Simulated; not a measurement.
## AlH5O: molecular dynamics (part 2 of 3)

The same run, continued: AlH5O, SMILES [OH2+][AlH3-]; RKS PBE/def2-SVP. It belongs to a series of runs on one base structure; here: dynamics from the last frame of an earlier run.

Geometry of the input (Å):
```
O  -0.1678  -1.1987  -0.1628
Al 0.1516  0.8855  -0.1480
H  -0.8211  -1.3609  0.5521
H  0.5786  -1.7939  -0.0171
H  0.3479  1.0534  -1.7070
H  -1.3186  1.2416  0.4404
H  1.3369  1.0009  0.9485
```

Log, continued:
```
md step    94: t =    94.00 fs  T =   287.3 K  F+E_penalty+E_count = -8715.13608867 eV  E_kin = 0.185695 eV  conserved = -8714.95039403 eV  (23 SCF iters)
md step    95: t =    95.00 fs  T =   266.4 K  F+E_penalty+E_count = -8715.12242948 eV  E_kin = 0.172191 eV  conserved = -8714.95023861 eV  (25 SCF iters)
md step    96: t =    96.00 fs  T =   233.9 K  F+E_penalty+E_count = -8715.10066784 eV  E_kin = 0.151169 eV  conserved = -8714.94949882 eV  (25 SCF iters)
md step    97: t =    97.00 fs  T =   205.0 K  F+E_penalty+E_count = -8715.08150166 eV  E_kin = 0.132480 eV  conserved = -8714.94902126 eV  (25 SCF iters)
md step    98: t =    98.00 fs  T =   188.5 K  F+E_penalty+E_count = -8715.07140839 eV  E_kin = 0.121826 eV  conserved = -8714.94958258 eV  (25 SCF iters)
md step    99: t =    99.00 fs  T =   173.5 K  F+E_penalty+E_count = -8715.06239537 eV  E_kin = 0.112121 eV  conserved = -8714.95027483 eV  (25 SCF iters)
md step   100: t =   100.00 fs  T =   149.0 K  F+E_penalty+E_count = -8715.04581367 eV  E_kin = 0.096270 eV  conserved = -8714.94954372 eV  (25 SCF iters)
md step   101: t =   101.00 fs  T =   128.3 K  F+E_penalty+E_count = -8715.03177990 eV  E_kin = 0.082905 eV  conserved = -8714.94887465 eV  (25 SCF iters)
md step   102: t =   102.00 fs  T =   123.4 K  F+E_penalty+E_count = -8715.02938502 eV  E_kin = 0.079748 eV  conserved = -8714.94963735 eV  (25 SCF iters)
md step   103: t =   103.00 fs  T =   121.3 K  F+E_penalty+E_count = -8715.02858665 eV  E_kin = 0.078403 eV  conserved = -8714.95018412 eV  (25 SCF iters)
md step   104: t =   104.00 fs  T =   110.8 K  F+E_penalty+E_count = -8715.02128085 eV  E_kin = 0.071621 eV  conserved = -8714.94965941 eV  (25 SCF iters)
md step   105: t =   105.00 fs  T =   102.4 K  F+E_penalty+E_count = -8715.01500402 eV  E_kin = 0.066200 eV  conserved = -8714.94880358 eV  (25 SCF iters)
md step   106: t =   106.00 fs  T =   114.1 K  F+E_penalty+E_count = -8715.02249511 eV  E_kin = 0.073739 eV  conserved = -8714.94875609 eV  (25 SCF iters)
md step   107: t =   107.00 fs  T =   145.0 K  F+E_penalty+E_count = -8715.04373147 eV  E_kin = 0.093688 eV  conserved = -8714.95004352 eV  (25 SCF iters)
md step   108: t =   108.00 fs  T =   169.5 K  F+E_penalty+E_count = -8715.06031084 eV  E_kin = 0.109519 eV  conserved = -8714.95079197 eV  (25 SCF iters)
md step   109: t =   109.00 fs  T =   174.7 K  F+E_penalty+E_count = -8715.06248932 eV  E_kin = 0.112883 eV  conserved = -8714.94960618 eV  (25 SCF iters)
md step   110: t =   110.00 fs  T =   180.8 K  F+E_penalty+E_count = -8715.06600985 eV  E_kin = 0.116875 eV  conserved = -8714.94913489 eV  (25 SCF iters)
md step   111: t =   111.00 fs  T =   196.5 K  F+E_penalty+E_count = -8715.07730289 eV  E_kin = 0.127030 eV  conserved = -8714.95027325 eV  (25 SCF iters)
md step   112: t =   112.00 fs  T =   201.8 K  F+E_penalty+E_count = -8715.08099483 eV  E_kin = 0.130431 eV  conserved = -8714.95056432 eV  (25 SCF iters)
md step   113: t =   113.00 fs  T =   189.9 K  F+E_penalty+E_count = -8715.07226980 eV  E_kin = 0.122707 eV  conserved = -8714.94956326 eV  (23 SCF iters)
md step   114: t =   114.00 fs  T =   180.7 K  F+E_penalty+E_count = -8715.06549029 eV  E_kin = 0.116813 eV  conserved = -8714.94867732 eV  (25 SCF iters)
md step   115: t =   115.00 fs  T =   192.2 K  F+E_penalty+E_count = -8715.07343167 eV  E_kin = 0.124224 eV  conserved = -8714.94920760 eV  (25 SCF iters)
md step   116: t =   116.00 fs  T =   212.6 K  F+E_penalty+E_count = -8715.08797562 eV  E_kin = 0.137401 eV  conserved = -8714.95057439 eV  (25 SCF iters)
md step   117: t =   117.00 fs  T =   216.0 K  F+E_penalty+E_count = -8715.09003084 eV  E_kin = 0.139602 eV  conserved = -8714.95042838 eV  (25 SCF iters)
md step   118: t =   118.00 fs  T =   204.8 K  F+E_penalty+E_count = -8715.08154034 eV  E_kin = 0.132376 eV  conserved = -8714.94916398 eV  (25 SCF iters)
md step   119: t =   119.00 fs  T =   200.3 K  F+E_penalty+E_count = -8715.07904658 eV  E_kin = 0.129440 eV  conserved = -8714.94960629 eV  (25 SCF iters)
md step   120: t =   120.00 fs  T =   195.6 K  F+E_penalty+E_count = -8715.07713836 eV  E_kin = 0.126412 eV  conserved = -8714.95072591 eV  (25 SCF iters)
md step   121: t =   121.00 fs  T =   170.6 K  F+E_penalty+E_count = -8715.06056163 eV  E_kin = 0.110238 eV  conserved = -8714.95032356 eV  (25 SCF iters)
md step   122: t =   122.00 fs  T =   132.7 K  F+E_penalty+E_count = -8715.03474863 eV  E_kin = 0.085761 eV  conserved = -8714.94898741 eV  (25 SCF iters)
md step   123: t =   123.00 fs  T =   109.9 K  F+E_penalty+E_count = -8715.01933775 eV  E_kin = 0.071007 eV  conserved = -8714.94833049 eV  (24 SCF iters)
md step   124: t =   124.00 fs  T =   115.3 K  F+E_penalty+E_count = -8715.02375515 eV  E_kin = 0.074544 eV  conserved = -8714.94921073 eV  (25 SCF iters)
md step   125: t =   125.00 fs  T =   131.2 K  F+E_penalty+E_count = -8715.03517317 eV  E_kin = 0.084779 eV  conserved = -8714.95039435 eV  (25 SCF iters)
md step   126: t =   126.00 fs  T =   136.1 K  F+E_penalty+E_count = -8715.03773397 eV  E_kin = 0.087945 eV  conserved = -8714.94978891 eV  (25 SCF iters)
md step   127: t =   127.00 fs  T =   141.3 K  F+E_penalty+E_count = -8715.04009843 eV  E_kin = 0.091310 eV  conserved = -8714.94878825 eV  (25 SCF iters)
md step   128: t =   128.00 fs  T =   163.0 K  F+E_penalty+E_count = -8715.05519117 eV  E_kin = 0.105316 eV  conserved = -8714.94987502 eV  (25 SCF iters)
md step   129: t =   129.00 fs  T =   181.5 K  F+E_penalty+E_count = -8715.06823309 eV  E_kin = 0.117286 eV  conserved = -8714.95094712 eV  (25 SCF iters)
md step   130: t =   130.00 fs  T =   175.5 K  F+E_penalty+E_count = -8715.06358008 eV  E_kin = 0.113423 eV  conserved = -8714.95015737 eV  (25 SCF iters)
md step   131: t =   131.00 fs  T =   159.5 K  F+E_penalty+E_count = -8715.05187905 eV  E_kin = 0.103100 eV  conserved = -8714.94877886 eV  (25 SCF iters)
md step   132: t =   132.00 fs  T =   162.0 K  F+E_penalty+E_count = -8715.05328004 eV  E_kin = 0.104682 eV  conserved = -8714.94859827 eV  (23 SCF iters)
md step   133: t =   133.00 fs  T =   186.3 K  F+E_penalty+E_count = -8715.07030490 eV  E_kin = 0.120436 eV  conserved = -8714.94986885 eV  (25 SCF iters)
md step   134: t =   134.00 fs  T =   208.3 K  F+E_penalty+E_count = -8715.08513761 eV  E_kin = 0.134653 eV  conserved = -8714.95048464 eV  (25 SCF iters)
md step   135: t =   135.00 fs  T =   218.3 K  F+E_penalty+E_count = -8715.09023609 eV  E_kin = 0.141083 eV  conserved = -8714.94915303 eV  (25 SCF iters)
md step   136: t =   136.00 fs  T =   239.5 K  F+E_penalty+E_count = -8715.10365939 eV  E_kin = 0.154809 eV  conserved = -8714.94885045 eV  (25 SCF iters)
md step   137: t =   137.00 fs  T =   275.9 K  F+E_penalty+E_count = -8715.12898571 eV  E_kin = 0.178313 eV  conserved = -8714.95067278 eV  (25 SCF iters)
md step   138: t =   138.00 fs  T =   293.5 K  F+E_penalty+E_count = -8715.14102382 eV  E_kin = 0.189681 eV  conserved = -8714.95134294 eV  (25 SCF iters)
md step   139: t =   139.00 fs  T =   276.6 K  F+E_penalty+E_count = -8715.12896516 eV  E_kin = 0.178798 eV  conserved = -8714.95016750 eV  (25 SCF iters)
md step   140: t =   140.00 fs  T =   247.8 K  F+E_penalty+E_count = -8715.10914217 eV  E_kin = 0.160154 eV  conserved = -8714.94898794 eV  (25 SCF iters)
md step   141: t =   141.00 fs  T =   231.9 K  F+E_penalty+E_count = -8715.09900307 eV  E_kin = 0.149876 eV  conserved = -8714.94912676 eV  (25 SCF iters)
md step   142: t =   142.00 fs  T =   226.8 K  F+E_penalty+E_count = -8715.09670132 eV  E_kin = 0.146584 eV  conserved = -8714.95011775 eV  (25 SCF iters)
md step   143: t =   143.00 fs  T =   214.8 K  F+E_penalty+E_count = -8715.08882221 eV  E_kin = 0.138834 eV  conserved = -8714.94998774 eV  (25 SCF iters)
md step   144: t =   144.00 fs  T =   200.5 K  F+E_penalty+E_count = -8715.07820503 eV  E_kin = 0.129589 eV  conserved = -8714.94861575 eV  (25 SCF iters)
md step   145: t =   145.00 fs  T =   207.6 K  F+E_penalty+E_count = -8715.08312981 eV  E_kin = 0.134142 eV  conserved = -8714.94898807 eV  (25 SCF iters)
md step   146: t =   146.00 fs  T =   227.9 K  F+E_penalty+E_count = -8715.09805229 eV  E_kin = 0.147266 eV  conserved = -8714.95078620 eV  (25 SCF iters)
md step   147: t =   147.00 fs  T =   227.4 K  F+E_penalty+E_count = -8715.09793493 eV  E_kin = 0.146998 eV  conserved = -8714.95093723 eV  (25 SCF iters)
md step   148: t =   148.00 fs  T =   201.5 K  F+E_penalty+E_count = -8715.07978152 eV  E_kin = 0.130203 eV  conserved = -8714.94957888 eV  (25 SCF iters)
md step   149: t =   149.00 fs  T =   177.1 K  F+E_penalty+E_count = -8715.06315517 eV  E_kin = 0.114449 eV  conserved = -8714.94870576 eV  (25 SCF iters)
md step   150: t =   150.00 fs  T =   172.5 K  F+E_penalty+E_count = -8715.06090602 eV  E_kin = 0.111516 eV  conserved = -8714.94938991 eV  (25 SCF iters)
md step   151: t =   151.00 fs  T =   174.0 K  F+E_penalty+E_count = -8715.06301982 eV  E_kin = 0.112451 eV  conserved = -8714.95056866 eV  (23 SCF iters)
md step   152: t =   152.00 fs  T =   160.4 K  F+E_penalty+E_count = -8715.05357552 eV  E_kin = 0.103651 eV  conserved = -8714.94992450 eV  (25 SCF iters)
md step   153: t =   153.00 fs  T =   146.5 K  F+E_penalty+E_count = -8715.04284520 eV  E_kin = 0.094674 eV  conserved = -8714.94817168 eV  (25 SCF iters)
md step   154: t =   154.00 fs  T =   163.3 K  F+E_penalty+E_count = -8715.05446895 eV  E_kin = 0.105510 eV  conserved = -8714.94895913 eV  (25 SCF iters)
md step   155: t =   155.00 fs  T =   196.1 K  F+E_penalty+E_count = -8715.07766187 eV  E_kin = 0.126749 eV  conserved = -8714.95091295 eV  (25 SCF iters)
md step   156: t =   156.00 fs  T =   207.1 K  F+E_penalty+E_count = -8715.08460494 eV  E_kin = 0.133835 eV  conserved = -8714.95077018 eV  (25 SCF iters)
md step   157: t =   157.00 fs  T =   195.3 K  F+E_penalty+E_count = -8715.07568178 eV  E_kin = 0.126252 eV  conserved = -8714.94943003 eV  (25 SCF iters)
md step   158: t =   158.00 fs  T =   187.0 K  F+E_penalty+E_count = -8715.06990184 eV  E_kin = 0.120870 eV  conserved = -8714.94903218 eV  (25 SCF iters)
md step   159: t =   159.00 fs  T =   190.7 K  F+E_penalty+E_count = -8715.07324835 eV  E_kin = 0.123238 eV  conserved = -8714.95001037 eV  (25 SCF iters)
md step   160: t =   160.00 fs  T =   187.3 K  F+E_penalty+E_count = -8715.07178769 eV  E_kin = 0.121039 eV  conserved = -8714.95074885 eV  (25 SCF iters)
md step   161: t =   161.00 fs  T =   164.8 K  F+E_penalty+E_count = -8715.05605085 eV  E_kin = 0.106494 eV  conserved = -8714.94955706 eV  (25 SCF iters)
md step   162: t =   162.00 fs  T =   147.3 K  F+E_penalty+E_count = -8715.04343554 eV  E_kin = 0.095179 eV  conserved = -8714.94825672 eV  (25 SCF iters)
md step   163: t =   163.00 fs  T =   157.5 K  F+E_penalty+E_count = -8715.05130378 eV  E_kin = 0.101782 eV  conserved = -8714.94952156 eV  (25 SCF iters)
md step   164: t =   164.00 fs  T =   172.7 K  F+E_penalty+E_count = -8715.06249550 eV  E_kin = 0.111615 eV  conserved = -8714.95088003 eV  (25 SCF iters)
md step   165: t =   165.00 fs  T =   165.7 K  F+E_penalty+E_count = -8715.05723652 eV  E_kin = 0.107093 eV  conserved = -8714.95014307 eV  (25 SCF iters)
these checks for a lower state are left out or cut short: starts, cluster_reference, orbital_swaps, neighbouring_geometries, increment
626 factors; their error is unknown
mean field evaluation 1312: about -8715.0448 eV, gradient 5.5e-6 eV
mean field -8715.04478600 eV, -320.2719886159 hartree, gradient 5.5e-6 eV, S^2 0.000000; 0 other end points of the search recorded, 0 dependent functions left out
the calculation of the forces begins
reference -8715.04482208 eV, -320.2719899419 hartree; 13, 13 occupied and 44, 44 virtual orbitals, 626 factors
626 factors; their error is unknown
mean field -8715.04478600 eV, -320.2719886159 hartree, gradient 5.7e-6 eV, S^2 0.000000; 1 other end points of the search recorded, 0 dependent functions left out
the calculation of the forces begins
reference -8715.04482208 eV, -320.2719899419 hartree; 13, 13 occupied and 44, 44 virtual orbitals, 626 factors
md step   166: t =   166.00 fs  T =   148.4 K  F+E_penalty+E_count = -8715.04478600 eV  E_kin = 0.095892 eV  conserved = -8714.94889359 eV  (24 SCF iters)
```

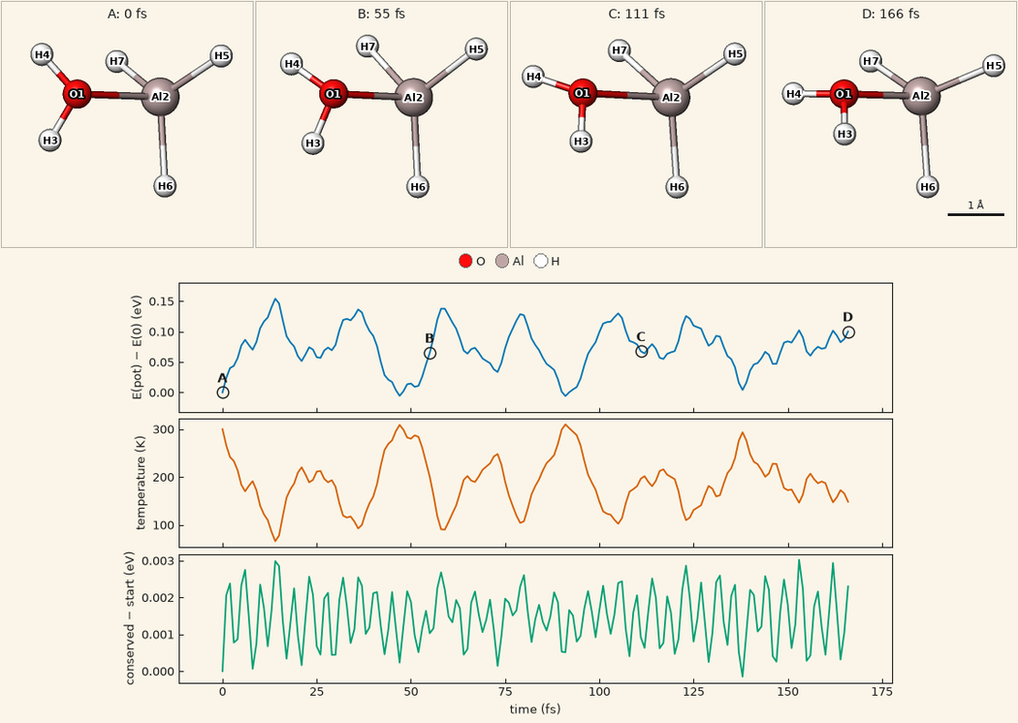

Figure 1. Frames of the molecular dynamics (ball-and-stick, seen at a tilt) above the curves, on which the letters mark them. The trajectory kept here has 167 frames over 166 fs. The temperature starts at 300 K, ranges from 66 to 310 K and averages 193 K over the second half. The potential energy ends 0.100 eV above its first value. The conserved quantity stays within 0.0032 eV. After an unweighted best fit of the last frame on the first, the root-mean-square displacement is 0.44 Å, and H4 has moved furthest (0.77 Å).

```
Total energy: -8715.04482208 eV, -320.2719899419 hartree
Atom 0 at    -0.116472    -1.102250    -0.140753 Å, force    -1.449217    -1.299082    -0.405939 eV/Å
Atom 1 at     0.147948     0.823681    -0.160563 Å, force    -0.579868     0.911186     0.835229 eV/Å
Atom 2 at    -1.063581    -1.433851    -0.197803 Å, force     1.029650     0.537151    -0.076782 eV/Å
Atom 3 at     0.255889    -1.601541     0.603615 Å, force     0.355141    -0.004312     0.300426 eV/Å
Atom 4 at    -0.030946     1.288229    -1.673616 Å, force     0.331622    -0.107896    -0.254078 eV/Å
Atom 5 at    -1.218437     1.222367     0.680610 Å, force     0.234090    -0.069777    -0.082365 eV/Å
Atom 6 at     1.464121     0.789002     0.790563 Å, force     0.078582     0.032729    -0.316492 eV/Å
Dipole moment:    -0.172495    -1.072608     0.121353 e Å
```

Trajectory as extended XYZ (Å, eV, eV/Å), 28 of the 167 frames kept, from step=0 to step=166:
```
7
Properties=species:S:1:pos:R:3:forces:R:3 step=0 time_fs=0.0 energy=-8715.14509 temperature=300.0
O    -0.1678   -1.1987   -0.1628   -0.6551   0.6939   0.1209
Al    0.1516    0.8855   -0.1480   -0.2818  -0.2478   0.2996
H    -0.8211   -1.3609    0.5521    0.1959  -0.1396  -0.1392
H     0.5786   -1.7939   -0.0171    0.4086  -0.3232   0.1741
H     0.3479    1.0534   -1.7070    0.2273   0.1467  -0.2882
H    -1.3186    1.2416    0.4404    0.0410  -0.0903  -0.0091
H     1.3369    1.0009    0.9484    0.0641  -0.0398  -0.1582
7
Properties=species:S:1:pos:R:3:forces:R:3 step=6 time_fs=6.0 energy=-8715.05842 temperature=170.2
O    -0.1628   -1.2273   -0.1633    0.8303   0.0430  -0.1983
Al    0.1420    0.9065   -0.1427    0.2268  -0.4242   0.0163
H    -0.8431   -1.3342    0.5196   -0.0822  -0.4970   0.3432
H     0.5753   -1.8931   -0.0273   -0.9840   0.8776   0.0843
H     0.4734    0.9882   -1.7196   -0.0998   0.2043   0.0710
H    -1.3562    1.3111    0.4553    0.5007  -0.2432  -0.1825
H     1.4529    0.9600    0.8562   -0.3919   0.0395  -0.1340
7
Properties=species:S:1:pos:R:3:forces:R:3 step=12 time_fs=12.0 energy=-8715.02179 temperature=110.3
O    -0.1606   -1.2434   -0.1647   -0.5677   0.3162   0.3978
Al    0.1356    0.9219   -0.1381    1.0385  -0.7967  -1.0629
H    -0.8344   -1.4363    0.5184   -0.1629   0.0584  -0.1005
H     0.5114   -1.9214    0.0201    0.4928   0.0926  -0.1397
H     0.5663    0.9914   -1.7176   -0.3607   0.1773   0.2310
H    -1.2698    1.3120    0.4262   -0.5252   0.0659   0.2152
H     1.4641    0.9312    0.7364    0.0851   0.0862   0.4591
7
Properties=species:S:1:pos:R:3:forces:R:3 step=18 time_fs=18.0 energy=-8715.06248 temperature=174.2
O    -0.1673   -1.2544   -0.1578   -1.1482   0.6467   0.3615
Al    0.1407    0.9276   -0.1443    0.3636  -0.6824   0.0682
H    -0.8618   -1.5347    0.4838    0.1458   0.2564  -0.3218
H     0.5453   -1.8721    0.0211    0.9041  -0.3452   0.0247
H     0.5492    1.0558   -1.6649   -0.1860   0.1437  -0.4352
H    -1.3049    1.3189    0.4482    0.0287  -0.0594  -0.0040
H     1.4803    0.9295    0.7502   -0.1079   0.0401   0.3066
7
Properties=species:S:1:pos:R:3:forces:R:3 step=25 time_fs=25.0 energy=-8715.08707 temperature=211.3
O    -0.1815   -1.2586   -0.1441    0.4534   0.7325  -0.3409
Al    0.1525    0.9235   -0.1516   -0.2157  -0.3738   0.1950
H    -0.9054   -1.6072    0.4133    0.4065  -0.1017   0.0801
H     0.6641   -1.7467   -0.0078   -0.6892  -0.0016   0.2261
H     0.4457    1.1849   -1.7307   -0.0563  -0.0756   0.2457
H    -1.3306    1.3015    0.4698    0.4040  -0.1249  -0.1697
H     1.4429    0.9420    0.8732   -0.3027  -0.0549  -0.2363
7
Properties=species:S:1:pos:R:3:forces:R:3 step=31 time_fs=31.0 energy=-8715.04324 temperature=145.4
O    -0.1903   -1.2428   -0.1412    1.5635   0.1855  -0.3348
Al    0.1603    0.9143   -0.1555   -0.3126  -0.3504  -0.4296
H    -0.8525   -1.6981    0.3962   -0.3390  -0.0033   0.3391
H     0.6794   -1.6923    0.0508   -0.8970   0.2951  -0.1393
H     0.3397    1.2745   -1.7366    0.1827  -0.2031   0.2854
H    -1.2443    1.2499    0.4428   -0.6325   0.1674   0.2438
H     1.3250    0.9350    0.9220    0.4349  -0.0911   0.0355
```

The PBE/def2-SVP dynamics run behind this (7 atoms in its input) took 2.7 min of wall time on one thread of Arm Neoverse V2, with a peak memory of 0.091 GiB. Launch command: `dft run input.yaml --threads 1 --pin off --max-ram 2048MiB --backend cpu --events-out ev --progress --plain --runs-dir out`. The host was shared with other jobs. The program was a development build.
